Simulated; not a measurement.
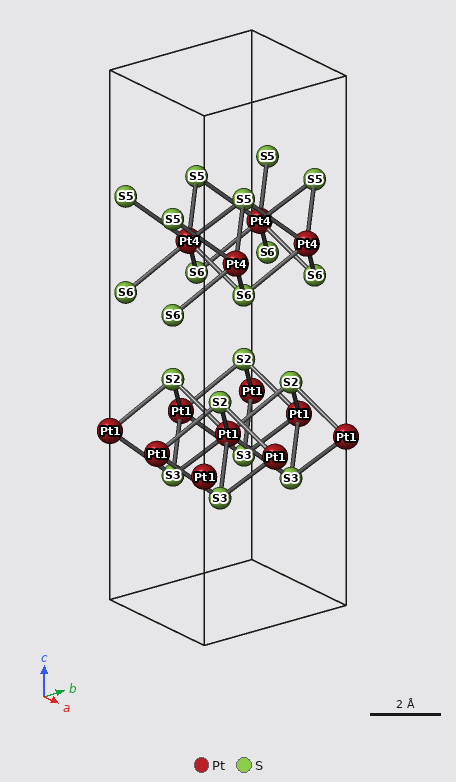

*The structure as given in the input (ball-and-stick view of the 2 × 2 repeat of the cell, with the vacuum cut short, seen slightly off an axis; atoms are numbered from 1 in the order of the input). An atom can appear more than once, as a periodic image.*

Near neighbours in the periodic cell (some may lie outside the picture): Pt has 6 S at 2.40 to 2.47 Å; S has 3 Pt at 2.40 to 2.47 Å.

Run report: PtS2, geometry relaxation (part 1 of 2)

PtS2 (slab, 6 atoms in the cell), computed with DFT PBE+D3(BJ), scalar-relativistic, plane waves, PAW, PAW set soft_1, no spin polarisation.

The input holds or restrains some coordinates. Forces given for the steps count only the free coordinates. Figures and captions count atoms from 1; the log counts them from 0 in places.

**The input**
```yaml
crystal:
  lattice:
    - [3.4284631107, 0.0, 0.0]
    - [-1.7142315553, 2.9691361498, 0.0]
    - [0.0, 0.0, 23.1690080677]
  atoms:
    - { symbol: Pt, position: [0.0, 0.0, 0.2579882393] }
    - { symbol: S, position: [0.3333333333, 0.6666666667, 0.3165260754] }
    - { symbol: S, position: [0.3333333333, 0.6666666667, 0.1942249745] }
    - { symbol: Pt, position: [0.6666666667, 1.6666666667, 0.5025784524] }
    - { symbol: S, position: [0.3333333333, 1.0, 0.5663346109] }
    - { symbol: S, position: [0.3333333333, 1.0, 0.4440348045] }
basis:
  ecutwfc: 420
kpoints:
  mp_grid: { grid: [12, 12, 1] }
hamiltonian:
  xc: pbe
  pseudopotentials: { kind: paw, paw: { folder: soft_1 } }
  dispersion: d3bj
scf:
  occupations: { method: gaussian, width: 0.1 }
output:
  forces: true
  eigenvalues: true
  write_density: true
  write_potential: true
  elf: true
  volumetric_format: npy
relax:
  adjacent_minimum: "off"
  f_tol: 0.003
  max_steps: 20
  constraints: [{ site: 2 }, { sites: [0, 1, 3, 4, 5], fix: xy }]
efield:
  axis: 3
  dipole_correction: true
  ramp_width: 0.04
```

Command:
```bash
dft run input.yaml --threads 1 --pin off --max-ram 3072MiB --backend cpu --events-out ev --progress --plain --runs-dir out
```

**Log**
```
Engine: dft, x86_64-unknown-linux-gnu
Pseudopotentials: kind: paw
Pseudopotential: Pt, paw, valence charge 18, recommended cutoff 420 eV (normal), [file]
Pseudopotential: S, paw, valence charge 6, recommended cutoff 420 eV (normal), [file]
Functional definition: PBE
  parameter kappa = 0.804
  parameter beta = 0.06672455060314922
  exchange = pbe_x(kappa = kappa, mu = beta*pi^2/3)
  correlation = pbe_c(beta = beta)
Crystal: 6 atoms, lattice volume = 235.851 Å³
Basis set: ecut = 420 eV, 4565 PW (Γ), exchange–correlation on 48×48×320 points (8 copies of the dense FFT grid, shifted against one another)
Bands: 36, of which v1, the nominal top of the filled ones, is band 30 counted from 1 (29 counted from 0)
Symmetry: 1 space group operations
Space group: P1 (ITA 1), of the structure as read, at distance tolerance 6.2e-5 Å
k-points: 74 of 144 (time reversal used)
Non-local potential: Pt, projectors of the file, l = 0: 3, l = 1: 2, l = 2: 2, l = 3: 1
Non-local potential: S, projectors of the file, l = 0: 2, l = 1: 2, l = 2: 1
PAW form: soft (Blöchl's): semilocal exchange-correlation on the pseudo side does not see the compensation charge
PAW one-centre angular grid: Pt, 590 points (default); XC on 64 Gauss nodes
PAW one-centre angular grid: S, 110 points (default); XC on 64 Gauss nodes
Initial density: superposition of atomic densities (neutral atoms: chi_scale 0, normalization atom)
Initial wavefunctions: pseudopotential atomic-orbital guess
Functional: x = pbe(κ = 0.804, μ = 0.2195149727645171), c = pbe(β = 0.06672455060314922)
SCF iter   1: F=—  HF=-28660.497505 eV  |F-HF|=—  |Δ(HF+E_count)|=         —  Δρ=6.26e-2  dr2=1.35e1  ethr=3.10e-3  p=-0.000 e·Å  D=-6.96e-6 V/Å  ΔV_dip=0.00 eV  dr2_dipole=6.17e-7  V_vac-E_F(+/−)=4.71/4.71 eV  ⟨swp⟩=11.2  Hψ=15386  notcnv=0
efield: sawtooth ramp at fractional position 0.8603 (placed from the atoms, in the widest stretch of the axis that holds none; the zero of the levels goes with the place), width 0.0400; the density the first Hamiltonian is built on has a dipole p = -0.000 e·Å; the dipole correction subtracts the counter field D = -6.96e-6 V/Å, which shifts the + side's vacuum level by +0.00 eV against the − side's; the planar-averaged density in the ramp window peaks in size at 1.0e-5 e/Å³
preconditioner: auto → LDOS  [metal: Δε(μ)=0.012 eV  Ē_g=7.787 eV  σ=0.100 eV  W_gap=0.07  n_scr=34 (ndim 8)  ℏωp=16.0 eV  f_vac=0.490  D(μ)=4.85/eV (n_scr^D=14)  β→1.0]
SCF iter   2: F=—  HF=-28658.747230 eV  |F-HF|=—  |Δ(HF+E_count)|=    1.75e0  Δρ=1.94e-2  dr2=1.60e0  ethr=3.10e-3  p=-0.000 e·Å  D=-2.64e-4 V/Å  ΔV_dip=0.01 eV  dr2_dipole=1.10e-4  V_vac-E_F(+/−)=5.18/5.17 eV  ⟨swp⟩=3.0  Hψ=6142  notcnv=0  defer=90
SCF iter   3: F=—  HF=-28658.584950 eV  |F-HF|=—  |Δ(HF+E_count)|=   1.62e-1  Δρ=1.15e-2  dr2=5.80e-1  ethr=2.67e-3  p=0.000 e·Å  D=2.10e-4 V/Å  ΔV_dip=-0.00 eV  dr2_dipole=1.56e-6  V_vac-E_F(+/−)=5.59/5.59 eV  ⟨swp⟩=3.4  Hψ=6720  notcnv=0  defer=82
SCF iter   4: F=—  HF=-28658.415730 eV  |F-HF|=—  |Δ(HF+E_count)|=   1.69e-1  Δρ=1.71e-3  dr2=1.32e-2  ethr=9.66e-4  p=0.000 e·Å  D=5.45e-5 V/Å  ΔV_dip=-0.00 eV  dr2_dipole=4.15e-9  V_vac-E_F(+/−)=5.37/5.37 eV  ⟨swp⟩=3.7  Hψ=5933  notcnv=0  defer=79
SCF iter   5: F=—  HF=-28658.413223 eV  |F-HF|=—  |Δ(HF+E_count)|=   2.51e-3  Δρ=3.89e-4  dr2=3.65e-4  ethr=2.20e-5  p=-0.000 e·Å  D=-1.38e-5 V/Å  ΔV_dip=0.00 eV  dr2_dipole=8.74e-7  V_vac-E_F(+/−)=5.40/5.40 eV  ⟨swp⟩=2.9  Hψ=5318  notcnv=0  defer=72
SCF iter   6: F=—  HF=-28658.413511 eV  |F-HF|=—  |Δ(HF+E_count)|=   2.88e-4  Δρ=1.01e-4  dr2=6.88e-5  ethr=6.09e-7  p=0.000 e·Å  D=8.56e-6 V/Å  ΔV_dip=-0.00 eV  dr2_dipole=1.38e-8  V_vac-E_F(+/−)=5.39/5.39 eV  ⟨swp⟩=2.3  Hψ=4260  notcnv=0  defer=72
SCF iter   7: F=—  HF=-28658.413397 eV  |F-HF|=—  |Δ(HF+E_count)|=   1.14e-4  Δρ=2.64e-5  dr2=1.59e-6  ethr=1.15e-7  p=0.000 e·Å  D=3.98e-6 V/Å  ΔV_dip=-0.00 eV  dr2_dipole=3.16e-9  V_vac-E_F(+/−)=5.39/5.39 eV  ⟨swp⟩=1.9  Hψ=3633  notcnv=0  defer=72
iter 8 did not close the SCF: its close was put off until two iterations running show no level that it waits for move by more than its bar (scf_convergence_deferred on its scf_iter line)
SCF iter   8: F=-28658.413401 eV  HF=-28658.413401 eV  |F-HF|=1.34e-7  |Δ(HF+E_count)|=   4.04e-6  Δρ=5.92e-6  dr2=9.25e-8  ethr=3.75e-10  p=0.000 e·Å  D=3.07e-6 V/Å  ΔV_dip=-0.00 eV  dr2_dipole=6.27e-11  V_vac-E_F(+/−)=5.39/5.39 eV  ⟨swp⟩=21.2  Hψ=27104  notcnv=0
iter 9 did not close the SCF: its close was put off until two iterations running show no level that it waits for move by more than its bar (scf_convergence_deferred on its scf_iter line)
SCF iter   9: F=-28658.413401 eV  HF=-28658.413401 eV  |F-HF|=1.26e-9  |Δ(HF+E_count)|=   1.59e-7  Δρ=1.93e-6  dr2=1.58e-8  ethr=1.54e-10  p=0.000 e·Å  D=2.30e-6 V/Å  ΔV_dip=-0.00 eV  dr2_dipole=1.69e-11  V_vac-E_F(+/−)=5.39/5.39 eV  ⟨swp⟩=8.6  Hψ=20762  notcnv=0
SCF iter  10: F=-28658.413401 eV  HF=-28658.413401 eV  |F-HF|=5.88e-9  |Δ(HF+E_count)|=   3.09e-9  Δρ=5.56e-7  dr2=1.50e-9  ethr=2.63e-11  p=0.000 e·Å  D=2.77e-6 V/Å  ΔV_dip=-0.00 eV  dr2_dipole=1.36e-11  V_vac-E_F(+/−)=5.39/5.39 eV  ⟨swp⟩=7.7  Hψ=19436  notcnv=0
SCF 1 converged in 10 iterations: F = -28658.413401 eV  dr2 = 1.50e-9
  greatest PAW one-centre occupation: 1.000 electrons in one spin orbital (limit 2), on the Pt atom at site 3 (counted from 0), in its partial waves of l = 0
relax step   1: F+E_penalty+E_count = -28658.41340100 eV  Δ(F+E_penalty+E_count) = +0.000e0 eV  max|allowed force component| = 1.343e-1 eV/Å  Δτ_max = 0.0000 Å  (10 SCF iters, dr2 threshold 2.25e-7 eV, accepted)
Initial density: handed on by an earlier stage of this run
Initial wavefunctions: those handed on with the density
iter 1 solved again at ethr=3.34e-4 eV; its pass at ethr=3.10e-3 eV (dr2=2.00e-1 eV) is discarded
SCF iter   1: F=—  HF=-28658.469125 eV  |F-HF|=—  |Δ(HF+E_count)|=         —  Δρ=1.76e-2  dr2=1.95e-1  ethr=3.34e-4  p=0.000 e·Å  D=8.64e-6 V/Å  ΔV_dip=-0.00 eV  dr2_dipole=1.97e-3  V_vac-E_F(+/−)=5.42/5.42 eV  ⟨swp⟩=1.9  Hψ=12720  notcnv=0  defer=74
efield: sawtooth ramp at fractional position 0.8603 (handed on by an earlier solve), width 0.0400; the density the first Hamiltonian is built on has a dipole p = 0.000 e·Å; the dipole correction subtracts the counter field D = 8.64e-6 V/Å, which shifts the + side's vacuum level by -0.00 eV against the − side's; the planar-averaged density in the ramp window peaks in size at 7.0e-6 e/Å³
preconditioner: auto → LDOS  [metal: Δε(μ)=0.066 eV  Ē_g=7.761 eV  σ=0.100 eV  W_gap=0.33  n_scr=34 (ndim 8)  ℏωp=16.0 eV  f_vac=0.501  D(μ)=2.10/eV (n_scr^D=8)  β→1.0]
SCF iter   2: F=—  HF=-28658.458944 eV  |F-HF|=—  |Δ(HF+E_count)|=   1.02e-2  Δρ=2.54e-3  dr2=5.46e-2  ethr=3.25e-4  p=0.002 e·Å  D=1.40e-3 V/Å  ΔV_dip=-0.03 eV  dr2_dipole=2.10e-3  V_vac-E_F(+/−)=5.42/5.46 eV  ⟨swp⟩=2.2  Hψ=5016  notcnv=0  defer=74
SCF iter   3: F=—  HF=-28658.453416 eV  |F-HF|=—  |Δ(HF+E_count)|=   5.53e-3  Δρ=1.34e-3  dr2=2.26e-2  ethr=9.11e-5  p=0.002 e·Å  D=1.25e-3 V/Å  ΔV_dip=-0.03 eV  dr2_dipole=4.47e-4  V_vac-E_F(+/−)=5.41/5.44 eV  ⟨swp⟩=2.0  Hψ=4806  notcnv=0  defer=74
SCF iter   4: F=—  HF=-28658.451013 eV  |F-HF|=—  |Δ(HF+E_count)|=   2.40e-3  Δρ=4.58e-4  dr2=2.35e-3  ethr=3.76e-5  p=0.001 e·Å  D=1.00e-3 V/Å  ΔV_dip=-0.02 eV  dr2_dipole=1.44e-4  V_vac-E_F(+/−)=5.43/5.45 eV  ⟨swp⟩=1.9  Hψ=3008  notcnv=0  defer=74
SCF iter   5: F=—  HF=-28658.450662 eV  |F-HF|=—  |Δ(HF+E_count)|=   3.52e-4  Δρ=9.75e-5  dr2=1.52e-4  ethr=3.91e-6  p=0.001 e·Å  D=7.90e-4 V/Å  ΔV_dip=-0.02 eV  dr2_dipole=4.30e-6  V_vac-E_F(+/−)=5.43/5.45 eV  ⟨swp⟩=2.1  Hψ=4112  notcnv=0  defer=74
SCF iter   6: F=—  HF=-28658.450508 eV  |F-HF|=—  |Δ(HF+E_count)|=   1.54e-4  Δρ=1.57e-5  dr2=1.15e-6  ethr=2.54e-7  p=0.001 e·Å  D=7.20e-4 V/Å  ΔV_dip=-0.02 eV  dr2_dipole=1.77e-7  V_vac-E_F(+/−)=5.43/5.45 eV  ⟨swp⟩=2.2  Hψ=4243  notcnv=0  defer=84
iter 7 did not close the SCF: its close was put off until two iterations running show no level that it waits for move by more than its bar (scf_convergence_deferred on its scf_iter line)
SCF iter   7: F=-28658.450508 eV  HF=-28658.450508 eV  |F-HF|=6.26e-9  |Δ(HF+E_count)|=   1.73e-7  Δρ=3.84e-6  dr2=5.05e-8  ethr=1.88e-9  p=0.001 e·Å  D=6.94e-4 V/Å  ΔV_dip=-0.02 eV  dr2_dipole=9.70e-11  V_vac-E_F(+/−)=5.43/5.45 eV  ⟨swp⟩=20.9  Hψ=26708  notcnv=0
iter 8 did not close the SCF: its close was put off until two iterations running show no level that it waits for move by more than its bar (scf_convergence_deferred on its scf_iter line)
SCF iter   8: F=-28658.450508 eV  HF=-28658.450508 eV  |F-HF|=8.12e-9  |Δ(HF+E_count)|=   3.10e-8  Δρ=1.23e-6  dr2=1.06e-8  ethr=8.42e-11  p=0.001 e·Å  D=6.88e-4 V/Å  ΔV_dip=-0.02 eV  dr2_dipole=1.07e-9  V_vac-E_F(+/−)=5.43/5.45 eV  ⟨swp⟩=8.5  Hψ=20499  notcnv=0
SCF iter   9: F=-28658.450508 eV  HF=-28658.450508 eV  |F-HF|=3.71e-10  |Δ(HF+E_count)|=  9.86e-10  Δρ=4.05e-7  dr2=7.21e-10  ethr=1.77e-11  p=0.001 e·Å  D=6.85e-4 V/Å  ΔV_dip=-0.02 eV  dr2_dipole=8.61e-11  V_vac-E_F(+/−)=5.43/5.45 eV  ⟨swp⟩=7.7  Hψ=18544  notcnv=0
SCF 2 converged in 9 iterations: F = -28658.450508 eV  dr2 = 7.21e-10
relax step   2: F+E_penalty+E_count = -28658.45050772 eV  Δ(F+E_penalty+E_count) = -3.711e-2 eV  max|allowed force component| = 6.711e-2 eV/Å  Δτ_max = 0.1924 Å  (9 SCF iters, dr2 threshold 1.13e-6 eV, accepted)
iter 1 solved again at ethr=3.16e-4 eV; its pass at ethr=3.10e-3 eV (dr2=1.89e-1 eV) is discarded
SCF iter   1: F=—  HF=-28658.482984 eV  |F-HF|=—  |Δ(HF+E_count)|=         —  Δρ=1.75e-2  dr2=1.84e-1  ethr=3.16e-4  p=0.001 e·Å  D=6.84e-4 V/Å  ΔV_dip=-0.02 eV  dr2_dipole=8.83e-6  V_vac-E_F(+/−)=5.43/5.45 eV  ⟨swp⟩=1.6  Hψ=12590  notcnv=0  defer=90
efield: sawtooth ramp at fractional position 0.8603 (handed on by an earlier solve), width 0.0400; the density the first Hamiltonian is built on has a dipole p = 0.001 e·Å; the dipole correction subtracts the counter field D = 6.84e-4 V/Å, which shifts the + side's vacuum level by -0.02 eV against the − side's; the planar-averaged density in the ramp window peaks in size at 4.8e-6 e/Å³
preconditioner: auto → LDOS  [metal: Δε(μ)=0.013 eV  Ē_g=7.820 eV  σ=0.100 eV  W_gap=0.07  n_scr=34 (ndim 8)  ℏωp=16.0 eV  f_vac=0.509  D(μ)=2.33/eV (n_scr^D=8)  β→1.0]
SCF iter   2: F=—  HF=-28658.473329 eV  |F-HF|=—  |Δ(HF+E_count)|=   9.66e-3  Δρ=2.57e-3  dr2=6.09e-2  ethr=3.06e-4  p=-0.000 e·Å  D=-2.99e-4 V/Å  ΔV_dip=0.01 eV  dr2_dipole=1.44e-2  V_vac-E_F(+/−)=5.45/5.44 eV  ⟨swp⟩=2.4  Hψ=5045  notcnv=0  defer=90
SCF iter   3: F=—  HF=-28658.466831 eV  |F-HF|=—  |Δ(HF+E_count)|=   6.50e-3  Δρ=1.14e-3  dr2=9.25e-3  ethr=1.01e-4  p=0.001 e·Å  D=5.43e-4 V/Å  ΔV_dip=-0.01 eV  dr2_dipole=6.14e-5  V_vac-E_F(+/−)=5.43/5.45 eV  ⟨swp⟩=2.0  Hψ=4684  notcnv=0  defer=90
SCF iter   4: F=—  HF=-28658.465146 eV  |F-HF|=—  |Δ(HF+E_count)|=   1.69e-3  Δρ=1.77e-4  dr2=8.54e-5  ethr=1.54e-5  p=0.001 e·Å  D=6.84e-4 V/Å  ΔV_dip=-0.02 eV  dr2_dipole=2.83e-6  V_vac-E_F(+/−)=5.44/5.46 eV  ⟨swp⟩=2.1  Hψ=4657  notcnv=0  defer=90
SCF iter   5: F=—  HF=-28658.464979 eV  |F-HF|=—  |Δ(HF+E_count)|=   1.67e-4  Δρ=3.57e-5  dr2=3.77e-6  ethr=1.42e-7  p=0.001 e·Å  D=4.81e-4 V/Å  ΔV_dip=-0.01 eV  dr2_dipole=2.01e-7  V_vac-E_F(+/−)=5.44/5.46 eV  ⟨swp⟩=3.2  Hψ=5642  notcnv=0  defer=90
SCF iter   6: F=—  HF=-28658.464980 eV  |F-HF|=—  |Δ(HF+E_count)|=   1.14e-6  Δρ=1.00e-5  dr2=3.95e-7  ethr=4.69e-10  p=0.001 e·Å  D=4.65e-4 V/Å  ΔV_dip=-0.01 eV  dr2_dipole=1.08e-8  V_vac-E_F(+/−)=5.44/5.46 eV  ⟨swp⟩=20.5  Hψ=26622  notcnv=0
SCF iter   7: F=-28658.464980 eV  HF=-28658.464980 eV  |F-HF|=3.38e-8  |Δ(HF+E_count)|=   1.85e-7  Δρ=2.92e-6  dr2=2.81e-8  ethr=4.69e-10  p=0.001 e·Å  D=4.42e-4 V/Å  ΔV_dip=-0.01 eV  dr2_dipole=3.57e-9  V_vac-E_F(+/−)=5.45/5.46 eV  ⟨swp⟩=12.2  Hψ=22485  notcnv=0
SCF 3 converged in 7 iterations: F = -28658.464980 eV  dr2 = 2.81e-8
relax step   3: F+E_penalty+E_count = -28658.46498006 eV  Δ(F+E_penalty+E_count) = -1.447e-2 eV  max|allowed force component| = 5.771e-2 eV/Å  Δτ_max = 0.1950 Å  (7 SCF iters, dr2 threshold 2.81e-7 eV, accepted)
SCF iter   1: F=—  HF=-28658.465966 eV  |F-HF|=—  |Δ(HF+E_count)|=         —  Δρ=1.79e-3  dr2=2.20e-3  ethr=3.12e-5  p=0.001 e·Å  D=4.43e-4 V/Å  ΔV_dip=-0.01 eV  dr2_dipole=1.40e-4  V_vac-E_F(+/−)=5.44/5.45 eV  ⟨swp⟩=3.0  Hψ=6655  notcnv=0  defer=91
efield: sawtooth ramp at fractional position 0.8603 (handed on by an earlier solve), width 0.0400; the density the first Hamiltonian is built on has a dipole p = 0.001 e·Å; the dipole correction subtracts the counter field D = 4.43e-4 V/Å, which shifts the + side's vacuum level by -0.01 eV against the − side's; the planar-averaged density in the ramp window peaks in size at 3.5e-6 e/Å³
preconditioner: auto → LDOS  [metal: Δε(μ)=0.011 eV  Ē_g=7.831 eV  σ=0.100 eV  W_gap=0.06  n_scr=34 (ndim 8)  ℏωp=16.0 eV  f_vac=0.509  D(μ)=2.33/eV (n_scr^D=8)  β→1.0]
SCF iter   2: F=—  HF=-28658.465776 eV  |F-HF|=—  |Δ(HF+E_count)|=   1.90e-4  Δρ=2.47e-4  dr2=5.25e-4  ethr=3.66e-6  p=0.000 e·Å  D=1.50e-4 V/Å  ΔV_dip=-0.00 eV  dr2_dipole=1.72e-4  V_vac-E_F(+/−)=5.44/5.44 eV  ⟨swp⟩=2.1  Hψ=5057  notcnv=0  defer=91
SCF iter   3: F=—  HF=-28658.465580 eV  |F-HF|=—  |Δ(HF+E_count)|=   1.96e-4  Δρ=1.10e-4  dr2=5.35e-5  ethr=8.75e-7  p=0.000 e·Å  D=1.91e-4 V/Å  ΔV_dip=-0.00 eV  dr2_dipole=3.57e-6  V_vac-E_F(+/−)=5.44/5.44 eV  ⟨swp⟩=2.0  Hψ=4567  notcnv=0  defer=91
SCF iter   4: F=—  HF=-28658.465566 eV  |F-HF|=—  |Δ(HF+E_count)|=   1.46e-5  Δρ=1.91e-5  dr2=1.33e-6  ethr=8.92e-8  p=0.000 e·Å  D=1.83e-4 V/Å  ΔV_dip=-0.00 eV  dr2_dipole=1.33e-7  V_vac-E_F(+/−)=5.44/5.44 eV  ⟨swp⟩=2.4  Hψ=4626  notcnv=0  defer=91
SCF iter   5: F=-28658.465565 eV  HF=-28658.465565 eV  |F-HF|=6.59e-8  |Δ(HF+E_count)|=   3.07e-7  Δρ=3.57e-6  dr2=8.70e-8  ethr=1.39e-9  p=0.000 e·Å  D=1.70e-4 V/Å  ΔV_dip=-0.00 eV  dr2_dipole=2.55e-8  V_vac-E_F(+/−)=5.44/5.44 eV  ⟨swp⟩=19.9  Hψ=26441  notcnv=0
SCF 4 converged in 5 iterations: F = -28658.465565 eV  dr2 = 8.70e-8
  greatest PAW one-centre occupation: 1.000 electrons in one spin orbital (limit 2), on the Pt atom at site 0 (counted from 0), in its partial waves of l = 0
relax step   4: F+E_penalty+E_count = -28658.46556526 eV  Δ(F+E_penalty+E_count) = -5.852e-4 eV  max|allowed force component| = 4.051e-2 eV/Å  Δτ_max = 0.0203 Å  (5 SCF iters, dr2 threshold 8.31e-7 eV, accepted)
SCF iter   1: F=—  HF=-28658.465952 eV  |F-HF|=—  |Δ(HF+E_count)|=         —  Δρ=8.94e-4  dr2=1.52e-3  ethr=2.87e-6  p=0.000 e·Å  D=1.70e-4 V/Å  ΔV_dip=-0.00 eV  dr2_dipole=1.96e-5  V_vac-E_F(+/−)=5.44/5.44 eV  ⟨swp⟩=3.2  Hψ=6971  notcnv=0  defer=17
efield: sawtooth ramp at fractional position 0.8603 (handed on by an earlier solve), width 0.0400; the density the first Hamiltonian is built on has a dipole p = 0.000 e·Å; the dipole correction subtracts the counter field D = 1.70e-4 V/Å, which shifts the + side's vacuum level by -0.00 eV against the − side's; the planar-averaged density in the ramp window peaks in size at 4.3e-6 e/Å³
preconditioner: auto → LDOS  [metal: Δε(μ)=0.023 eV  Ē_g=7.830 eV  σ=0.100 eV  W_gap=0.13  n_scr=34 (ndim 8)  ℏωp=16.0 eV  f_vac=0.509  D(μ)=2.41/eV (n_scr^D=10)  β→1.0]
SCF iter   2: F=—  HF=-28658.465833 eV  |F-HF|=—  |Δ(HF+E_count)|=   1.19e-4  Δρ=1.79e-4  dr2=3.35e-4  ethr=2.53e-6  p=-0.000 e·Å  D=-1.75e-5 V/Å  ΔV_dip=0.00 eV  dr2_dipole=6.16e-7  V_vac-E_F(+/−)=5.43/5.43 eV  ⟨swp⟩=1.0  Hψ=3274  notcnv=0  defer=18
SCF iter   3: F=—  HF=-28658.465688 eV  |F-HF|=—  |Δ(HF+E_count)|=   1.45e-4  Δρ=5.36e-5  dr2=3.15e-5  ethr=5.59e-7  p=0.000 e·Å  D=4.50e-5 V/Å  ΔV_dip=-0.00 eV  dr2_dipole=7.07e-7  V_vac-E_F(+/−)=5.43/5.43 eV  ⟨swp⟩=1.9  Hψ=3003  notcnv=0  defer=18
SCF iter   4: F=-28658.465685 eV  HF=-28658.465686 eV  |F-HF|=4.40e-7  |Δ(HF+E_count)|=   2.46e-6  Δρ=9.16e-6  dr2=4.94e-7  ethr=1.35e-9  p=0.000 e·Å  D=1.40e-5 V/Å  ΔV_dip=-0.00 eV  dr2_dipole=6.53e-8  V_vac-E_F(+/−)=5.43/5.43 eV  ⟨swp⟩=18.2  Hψ=27887  notcnv=0
SCF 5 converged in 4 iterations: F = -28658.465685 eV  dr2 = 4.94e-7
relax step   5: F+E_penalty+E_count = -28658.46568547 eV  Δ(F+E_penalty+E_count) = -1.202e-4 eV  max|allowed force component| = 1.720e-2 eV/Å  Δτ_max = 0.0084 Å  (4 SCF iters, dr2 threshold 8.08e-7 eV, accepted)
```

The PBE+D3(BJ) relaxation behind this (6 atoms in its input) needed 4.9 min (wall time) on one thread of Intel Xeon 6975P-C (Granite Rapids), with a peak memory of 0.85 GiB. The host was shared with other jobs. The program was a development build.
